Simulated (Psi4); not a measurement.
# Run report: Si2NH5F, property calculation

System: Si2NH5F, multiplicity 2, SMILES N[Si](F)[SiH3].
Method: HF/cc-pVDZ-F12, UHF (Psi4 1.11).

The geometry comes from this level: PBE0-D4/def2-TZVP.

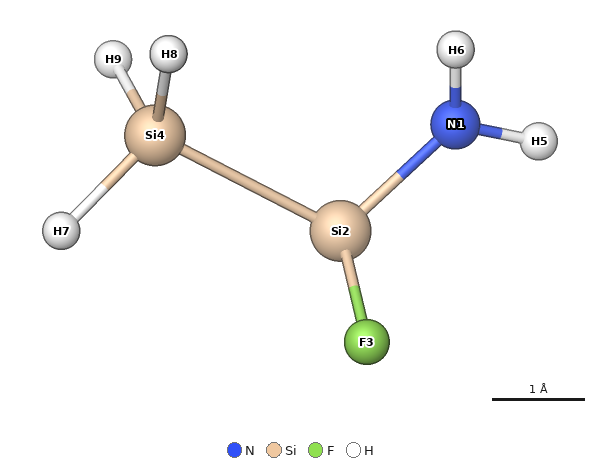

**Figure 1.** The structure (ball-and-stick view, seen at a tilt; atoms are numbered from 1 in the order of the input). Bond lengths as drawn: F–Si 1.62 Å, H–N 1.01 Å, H–Si 1.49 Å, N–Si 1.70 Å and Si–Si 2.35 Å.

Input (fh5nsi2.py):
```python
import psi4

psi4.set_memory('1600 MB')
psi4.set_num_threads(1)
psi4.core.set_output_file('psi4.out', False)

m = psi4.geometry("""
0 2
N     -0.977000     1.372900    -0.683600
Si    -0.847900    -0.322400    -0.578100
F     -0.495500    -1.010700    -1.997200
Si     0.823900    -0.883000     0.969100
H     -1.742300     1.833700    -1.147400
H     -0.198200     1.993200    -0.528800
H      1.132000    -2.331800     0.856500
H      2.078500    -0.103500     0.756900
H      0.315000    -0.594800     2.335600
symmetry c1
""")

psi4.set_options({
    'basis': 'cc-pVDZ-F12',
    'reference': 'uhf',
    'puream': True,
    'scf_type': 'df',
    'maxiter': 100,
})

result, w = psi4.energy('scf', molecule=m, return_wfn=True)
psi4.oeprop(w, 'DIPOLE', 'QUADRUPOLE', 'MULLIKEN_CHARGES', 'LOWDIN_CHARGES', title='SCF')
print(f'scf energy: {result:.10f} Eh')
```

Launch command:
```bash
python fh5nsi2.py
```

The program's output:
```
=> Loading Basis Set <=

    Name: CC-PVDZ-F12
    Role: ORBITAL
    Keyword: BASIS

         ---------------------------------------------------------
                                   SCF
                              UHF Reference
                        1 Threads,   1525 MiB Core
         ---------------------------------------------------------

  ==> Geometry <==

    Molecular point group: c1
    Full point group: C1

    Geometry (in Angstrom), charge = 0, multiplicity = 2:

       Center              X                  Y                   Z               Mass
    ------------   -----------------  -----------------  -----------------  -----------------
         N           -0.741148262401     1.722891048897    -0.318827960706    14.003074004430
         SI          -0.612048262401     0.027591048897    -0.213327960706    27.976926534650
         F           -0.259648262401    -0.660708951103    -1.632427960706    18.998403162730
         SI           1.059751737599    -0.533008951103     1.333872039294    27.976926534650
         H           -1.506448262401     2.183691048897    -0.782627960706     1.007825032230
         H            0.037651737599     2.343191048897    -0.164027960706     1.007825032230
         H            1.367851737599    -1.981808951103     1.221272039294     1.007825032230
         H            2.314351737599     0.246491048897     1.121672039294     1.007825032230
         H            0.550851737599    -0.244808951103     2.700372039294     1.007825032230

  Running in c1 symmetry.

  Rotational constants: A =      0.20502  B =      0.09643  C =      0.07122 [cm^-1]
  Rotational constants: A =   6146.34119  B =   2890.83479  C =   2135.23960 [MHz]
  Nuclear repulsion =  214.477804544524560

  Charge       = 0
  Multiplicity = 2
  Electrons    = 49
  Nalpha       = 25
  Nbeta        = 24

  ==> Algorithm <==

  SCF Algorithm Type is DF.
  DIIS enabled.
  MOM disabled.
  Fractional occupation disabled.
  Guess Type is SAD.
  Energy threshold   = 1.00e-06
  Density threshold  = 1.00e-06
  Integral threshold = 1.00e-12

  ==> Primary Basis <==

  Basis Set: CC-PVDZ-F12
    Blend: CC-PVDZ-F12
    Number of shells: 79
    Number of basis functions: 183
    Number of Cartesian functions: 193
    Spherical Harmonics?: true
    Max angular momentum: 2

   => Loading Basis Set <=

    Name: (CC-PVDZ-F12 AUX)
    Role: JKFIT
    Keyword: DF_BASIS_SCF

  ==> Integral Setup <==

  DFHelper Memory: AOs need 0.128 GiB; user supplied 1.118 GiB.
  SCF_SUBTYPE=INCORE selected. In-core MEM_DF algorithm will be used.
  Using in-core AOs.

  ==> MemDFJK: Density-Fitted J/K Matrices <==

    J tasked:                   Yes
    K tasked:                   Yes
    wK tasked:                   No
    Memory [MiB]:              1144
    Algorithm:                 Core
    Schwarz Cutoff:           1E-12
    Mask sparsity (%):       4.3238
    Fitting Condition:        1E-10

   => Auxiliary Basis Set <=

  Basis Set: (CC-PVDZ-F12 AUX)
    Blend: DEF2-UNIVERSAL-JKFIT
    Number of shells: 156
    Number of basis functions: 500
    Number of Cartesian functions: 596
    Spherical Harmonics?: true
    Max angular momentum: 4

  Minimum eigenvalue in the overlap matrix is 8.8321597777E-04.
  Reciprocal condition number of the overlap matrix is 1.0425933572E-04.
    Using symmetric orthogonalization.

  ==> Pre-Iterations <==

  SCF Guess: Superposition of Atomic Densities via on-the-fly atomic UHF (no occupation information).

   -------------------------
    Irrep   Nso     Nmo
   -------------------------
     A        183     183
   -------------------------
    Total     183     183
   -------------------------

  ==> Iterations <==

                           Total Energy        Delta E     RMS |[F,P]|

   @DF-UHF iter SAD:  -733.78588715874719   -7.33786e+02   0.00000e+00
   @DF-UHF iter   1:  -734.65252515102532   -8.66638e-01   3.12428e-03 ADIIS/DIIS
   @DF-UHF iter   2:  -734.76622898121229   -1.13704e-01   1.80958e-03 ADIIS/DIIS
   @DF-UHF iter   3:  -734.80580156733743   -3.95726e-02   2.70773e-04 ADIIS/DIIS
   @DF-UHF iter   4:  -734.80896456440757   -3.16300e-03   8.14726e-05 DIIS
   @DF-UHF iter   5:  -734.80934279156611   -3.78227e-04   2.90604e-05 DIIS
   @DF-UHF iter   6:  -734.80939135128597   -4.85597e-05   1.45408e-05 DIIS
   @DF-UHF iter   7:  -734.80940193893412   -1.05876e-05   6.05842e-06 DIIS
   @DF-UHF iter   8:  -734.80940599852545   -4.05959e-06   2.48628e-06 DIIS
   @DF-UHF iter   9:  -734.80940675907300   -7.60548e-07   9.29661e-07 DIIS
  Energy and wave function converged.

  ==> Post-Iterations <==

   @Spin Contamination Metric:   7.053407834E-03
   @S^2 Expected:                7.500000000E-01
   @S^2 Observed:                7.570534078E-01
   @S   Expected:                5.000000000E-01
   @S   Observed:                5.000000000E-01

    Orbital Energies [Eh]
    ---------------------

    Alpha Occupied:

       1A    -68.821221     2A    -68.775331     3A    -26.275816
       4A    -15.555025     5A     -6.164484     6A     -6.125719
       7A     -4.276141     8A     -4.268361     9A     -4.267256
      10A     -4.232456    11A     -4.231276    12A     -4.231064
      13A     -1.577709    14A     -1.156056    15A     -0.774546
      16A     -0.720580    17A     -0.679589    18A     -0.663599
      19A     -0.654755    20A     -0.639568    21A     -0.494914
      22A     -0.489045    23A     -0.463535    24A     -0.431027
      25A     -0.323234

    Alpha Virtual:

      26A      0.041462    27A      0.046755    28A      0.060017
      29A      0.061943    30A      0.074853    31A      0.077811
      32A      0.079689    33A      0.120157    34A      0.130383
      35A      0.135734    36A      0.149742    37A      0.161719
      38A      0.172060    39A      0.184953    40A      0.195848
      41A      0.219110    42A      0.239046    43A      0.253528
      44A      0.256921    45A      0.271652    46A      0.284620
      47A      0.300059    48A      0.323817    49A      0.360805
      50A      0.366433    51A      0.373548    52A      0.396581
      53A      0.405038    54A      0.425270    55A      0.453574
      56A      0.467812    57A      0.478995    58A      0.492626
      59A      0.503722    60A      0.517687    61A      0.553798
      62A      0.563747    63A      0.573956    64A      0.602089
      65A      0.617682    66A      0.648807    67A      0.691731
      68A      0.696778    69A      0.713268    70A      0.717052
      71A      0.738929    72A      0.750978    73A      0.795388
      74A      0.807234    75A      0.828348    76A      0.835280
      77A      0.842481    78A      0.879936    79A      0.911588
      80A      0.944029    81A      0.974906    82A      0.983737
      83A      0.996925    84A      1.032490    85A      1.061470
      86A      1.104049    87A      1.111377    88A      1.162217
      89A      1.233824    90A      1.241782    91A      1.250381
      92A      1.293426    93A      1.315298    94A      1.339661
      95A      1.367341    96A      1.404533    97A      1.432604
      98A      1.449136    99A      1.472595   100A      1.479968
     101A      1.489244   102A      1.494817   103A      1.509359
     104A      1.513748   105A      1.518243   106A      1.566809
     107A      1.578286   108A      1.625946   109A      1.641654
     110A      1.665674   111A      1.695005   112A      1.737654
     113A      1.771553   114A      1.798473   115A      1.836609
     116A      1.871132   117A      1.954805   118A      2.026757
     119A      2.093149   120A      2.146811   121A      2.861843
     122A      2.933672   123A      2.999588   124A      3.011364
     125A      3.036330   126A      3.065656   127A      3.087501
     128A      3.095958   129A      3.111837   130A      3.115814
     131A      3.140928   132A      3.158981   133A      3.174919
     134A      3.182497   135A      3.228157   136A      3.261779
     137A      3.412054   138A      3.423478   139A      3.431066
     140A      3.450521   141A      3.491636   142A      3.583655
     143A      3.652655   144A      3.750749   145A      3.902448
     146A      4.148949   147A      4.405064   148A      4.448351
     149A      4.615713   150A      4.827299   151A      4.930443
     152A      4.958188   153A      5.006925   154A      5.191806
     155A      5.721060   156A      5.761646   157A      5.779731
     158A      5.786104   159A      5.815124   160A      5.832469
     161A      5.857611   162A      5.874754   163A      5.952573
     164A      5.958274   165A      5.981669   166A      5.986224
     167A      6.037205   168A      6.088135   169A      6.287549
     170A      8.569883   171A     12.299558   172A     13.183033
     173A     13.560499   174A     13.674397   175A     16.570528
     176A     16.599651   177A     16.613840   178A     16.617840
     179A     16.618245   180A     16.631147   181A     21.081174
     182A     21.102433   183A     21.217450

    Beta Occupied:

       1A    -68.815376     2A    -68.774529     3A    -26.272444
       4A    -15.553762     5A     -6.155756     6A     -6.124500
       7A     -4.264723     8A     -4.263989     9A     -4.255801
      10A     -4.230826    11A     -4.230612    12A     -4.229691
      13A     -1.568239    14A     -1.150637    15A     -0.755209
      16A     -0.710779    17A     -0.673452    18A     -0.655975
      19A     -0.636804    20A     -0.627849    21A     -0.489813
      22A     -0.487459    23A     -0.442289    24A     -0.419212

    Beta Virtual:

      25A      0.032817    26A      0.044107    27A      0.049040
      28A      0.063232    29A      0.070274    30A      0.076432
      31A      0.079474    32A      0.094201    33A      0.128506
      34A      0.138586    35A      0.146324    36A      0.152352
      37A      0.171126    38A      0.174647    39A      0.195828
      40A      0.206522    41A      0.227690    42A      0.249515
      43A      0.259343    44A      0.260996    45A      0.277918
      46A      0.291780    47A      0.308755    48A      0.332089
      49A      0.364071    50A      0.368058    51A      0.388655
      52A      0.413110    53A      0.423322    54A      0.440764
      55A      0.468824    56A      0.476486    57A      0.483108
      58A      0.496897    59A      0.513408    60A      0.522753
      61A      0.559318    62A      0.580681    63A      0.584625
      64A      0.612704    65A      0.627758    66A      0.661382
      67A      0.697237    68A      0.708369    69A      0.718947
      70A      0.727854    71A      0.743486    72A      0.757333
      73A      0.803686    74A      0.809588    75A      0.835449
      76A      0.839396    77A      0.845212    78A      0.886527
      79A      0.914317    80A      0.950391    81A      0.978165
      82A      0.988123    83A      1.000632    84A      1.037681
      85A      1.065941    86A      1.104847    87A      1.113020
      88A      1.167324    89A      1.240342    90A      1.245681
      91A      1.253627    92A      1.298709    93A      1.317398
      94A      1.344499    95A      1.376141    96A      1.414481
      97A      1.436716    98A      1.455514    99A      1.479076
     100A      1.490654   101A      1.497401   102A      1.501339
     103A      1.514873   104A      1.517169   105A      1.528491
     106A      1.575071   107A      1.582473   108A      1.631709
     109A      1.649033   110A      1.672324   111A      1.700712
     112A      1.742151   113A      1.776653   114A      1.801662
     115A      1.841386   116A      1.875243   117A      1.962348
     118A      2.030030   119A      2.096474   120A      2.148394
     121A      2.866776   122A      2.935060   123A      3.001234
     124A      3.013871   125A      3.037963   126A      3.068011
     127A      3.089158   128A      3.096549   129A      3.112227
     130A      3.116652   131A      3.141771   132A      3.159649
     133A      3.175325   134A      3.183216   135A      3.229178
     136A      3.262690   137A      3.413617   138A      3.423182
     139A      3.432074   140A      3.454883   141A      3.493473
     142A      3.585446   143A      3.654171   144A      3.757831
     145A      3.905459   146A      4.150753   147A      4.406325
     148A      4.450785   149A      4.617945   150A      4.828570
     151A      4.938559   152A      4.959713   153A      5.009850
     154A      5.193533   155A      5.724474   156A      5.764909
     157A      5.782251   158A      5.787503   159A      5.818130
     160A      5.836957   161A      5.862364   162A      5.878907
     163A      5.958392   164A      5.961535   165A      5.982192
     166A      5.987236   167A      6.039640   168A      6.091114
     169A      6.291574   170A      8.571181   171A     12.303416
     172A     13.183836   173A     13.561826   174A     13.674924
     175A     16.581637   176A     16.603865   177A     16.615579
     178A     16.618030   179A     16.618646   180A     16.633236
     181A     21.085337   182A     21.103231   183A     21.219545

    Final Occupation by Irrep:
              A
    DOCC [    24 ]
    SOCC [     1 ]
    NA   [    25 ]
    NB   [    24 ]

  @DF-UHF Final Energy:  -734.80940675907300

   => Energetics <=

    Nuclear Repulsion Energy =            214.4778045445245596
    One-Electron Energy =               -1446.4921616802316748
    Two-Electron Energy =                 497.2049503766341445
    Total Energy =                       -734.8094067590729992

  UHF NO Occupations:
  HONO-2 :   23  A 1.9997784
  HONO-1 :   24  A 1.9969968
  HONO-0 :   25  A 1.0000000
  LUNO+0 :   26  A 0.0030032
  LUNO+1 :   27  A 0.0002216
  LUNO+2 :   28  A 0.0000993
  LUNO+3 :   29  A 0.0000804

Computation Completed

Properties will be evaluated at   0.000000,   0.000000,   0.000000 [a0]

Properties computed using the SCF density matrix

 Multipole Moments:

 ------------------------------------------------------------------------------------
     Multipole            Electronic (a.u.)      Nuclear  (a.u.)        Total (a.u.)
 ------------------------------------------------------------------------------------

 L = 1.  Multiply by 2.5417464519 to convert [e a0] to [Debye]
 Dipole X            :         -2.9130928            2.8482616           -0.0648312
 Dipole Y            :         -2.2582033            2.9947650            0.7365617
 Dipole Z            :         -5.1085897            5.4058071            0.2972174
 Magnitude           :                                                    0.7969093

 ------------------------------------------------------------------------------------

	total time  =          3 seconds =       0.05 minutes

Properties will be evaluated at   0.000000,   0.000000,   0.000000 [a0]

Properties computed using the SCF density matrix

 Multipole Moments:

 ------------------------------------------------------------------------------------
     Multipole            Electronic (a.u.)      Nuclear  (a.u.)        Total (a.u.)
 ------------------------------------------------------------------------------------

 L = 1.  Multiply by 2.5417464519 to convert [e a0] to [Debye]
 Dipole X            :         -2.9130928            2.8482616           -0.0648312
 Dipole Y            :         -2.2582033            2.9947650            0.7365617
 Dipole Z            :         -5.1085897            5.4058071            0.2972174
 Magnitude           :                                                    0.7969093

 L = 2.  Multiply by 1.3450342976 to convert [e a0^2] to [Debye ang]
 Quadrupole XX       :       -154.7820600          125.7758305          -29.0062295
 Quadrupole XY       :         74.4398234          -75.0476245           -0.6078011
 Quadrupole XZ       :       -120.5365855          121.4645860            0.9280005
 Quadrupole YY       :       -180.7796835          153.5652367          -27.2144468
 Quadrupole YZ       :         30.2036326          -32.3978214           -2.1941888
 Quadrupole ZZ       :       -250.4244660          217.5569501          -32.8675159
 Traceless XX        :         40.5466765          -39.8568419            0.6898346
 Traceless YY        :         14.5490530          -12.0674357            2.4816173
 Traceless ZZ        :        -55.0957295           51.9242777           -3.1714519

 ------------------------------------------------------------------------------------
  Mulliken Charges: (a.u.)
   Center  Symbol    Alpha    Beta     Spin     Total
       1     N     3.89354  3.93289 -0.03934 -0.82643
       2    SI     6.92764  5.96862  0.95902  1.10373
       3     F     4.82624  4.85250 -0.02626 -0.67874
       4    SI     6.66627  6.59172  0.07455  0.74201
       5     H     0.40877  0.40722  0.00155  0.18401
       6     H     0.41758  0.39708  0.02049  0.18534
       7     H     0.61215  0.61708 -0.00493 -0.22924
       8     H     0.63269  0.61333  0.01937 -0.24602
       9     H     0.61511  0.61955 -0.00444 -0.23466

   Total alpha = 25.00000, Total beta = 24.00000, Total charge = -0.00000

  Lowdin Charges: (a.u.)
   Center  Symbol    Alpha    Beta     Spin     Total
       1     N     3.58203  3.52961  0.05242 -0.11164
       2    SI     7.10970  6.35181  0.75790  0.53849
       3     F     4.73554  4.66810  0.06744 -0.40364
       4    SI     6.83023  6.74246  0.08778  0.42731
       5     H     0.52399  0.52284  0.00115 -0.04683
       6     H     0.53234  0.51500  0.01734 -0.04734
       7     H     0.55773  0.55946 -0.00174 -0.11719
       8     H     0.57015  0.55032  0.01983 -0.12047
       9     H     0.55828  0.56040 -0.00212 -0.11868

  Total alpha = 25.00000, Total beta = 24.00000, Total charge = -0.00000
```

Standard output:
```
scf energy: -734.8094067591 Eh
```

Summary:

- outcome: converged
- total energy: −734.809407 hartree
- basis functions: 183
- ⟨S²⟩: 0.757
- dipole moment: 2.03 D
- hardware: 1 thread of Intel Xeon @ 2.90GHz (Ice Lake), 16 GiB of memory available, shared host
- wall time: 4.5 s
- peak memory: 0.4 GiB
